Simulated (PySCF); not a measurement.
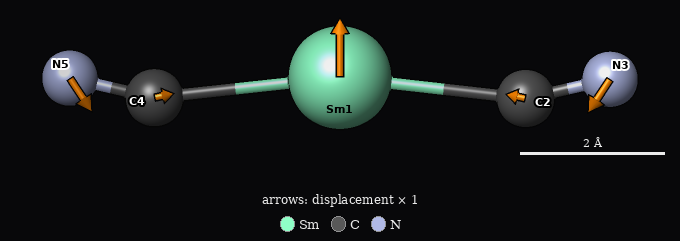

This is a relaxation of SmC2N2. The starting structure is drawn; orange arrows show the displacements, at their true length. The two geometries are superimposed by the best rigid fit.

Style: ball-and-stick. Shown face on.

The start is a saddle point found before, displaced along its imaginary mode.

Method: RKS TPSS, Sm lcecp-0-SVP with ECP52, C def2-SVP, N def2-SVP; non-relativistic Hamiltonian with scalar-relativistic core potentials; density fitting (PySCF). Set-up: symmetry kept (C2v).

Q: What did the optimiser do to the structure, and how much energy did it gain?

A: After 26 geometry steps the energy has fallen by 4.35 kcal/mol. Largest force component: 2.9 eV/Å at the start, 0.0019 eV/Å at the end. The atom that moves furthest after the best rigid fit is Sm1 (0.85 Å). By element the largest moves are Sm 0.85 Å, N 0.58 Å, C 0.29 Å. Some distances before and after: Sm1–C2 2.608 → 2.542 Å, C2–N3 1.210 → 1.179 Å. Among the angles between lasting bonds that change: C2–Sm1–C4 167.4° → 130.0°, Sm1–C2–N3 160.8° → 168.7°.

Run time: the PySCF run behind this (5 atoms in its input) took 1.8 min of wall time on 2 threads of Arm Neoverse V1. The host was shared, so the time is rough.
